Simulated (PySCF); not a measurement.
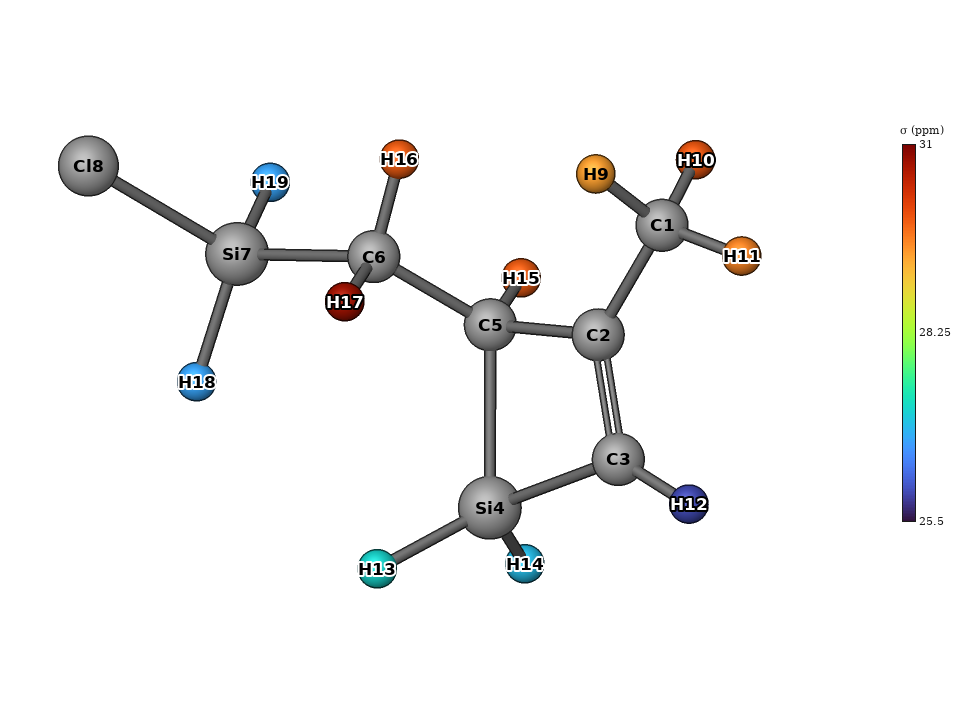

Atoms are coloured by their isotropic NMR shieldings (H only, the others grey). The geometry was computed by an optimisation with GFN2-xTB. No frequency run is at hand to confirm it as a minimum. Method: GIAO PBE0/pcSseg-1 NMR shielding, non-relativistic, gas phase (PySCF 2.14.0).

Give the isotropic NMR shieldings of the H atoms atom by atom.

| atom | σ (ppm) |
| --- | --- |
| H9 | 29.39 |
| H10 | 29.92 |
| H11 | 29.57 |
| H12 | 25.95 |
| H13 | 27.15 |
| H14 | 26.90 |
| H15 | 29.88 |
| H16 | 29.88 |
| H17 | 30.70 |
| H18 | 26.69 |
| H19 | 26.68 |

The geometry is semi-empirical. Around Si such bond lengths and angles can be off by a tenth of an ångström or more and by several degrees, and values that hang on the shape move with them.

Time and hardware: the PBE0/pcSseg-1 NMR shielding run behind this (19 atoms in its input) needed 2 min of wall time on one thread of Intel Xeon at 2.7 GHz, with a peak memory of 1 GiB. The host was shared, so the time is rough.
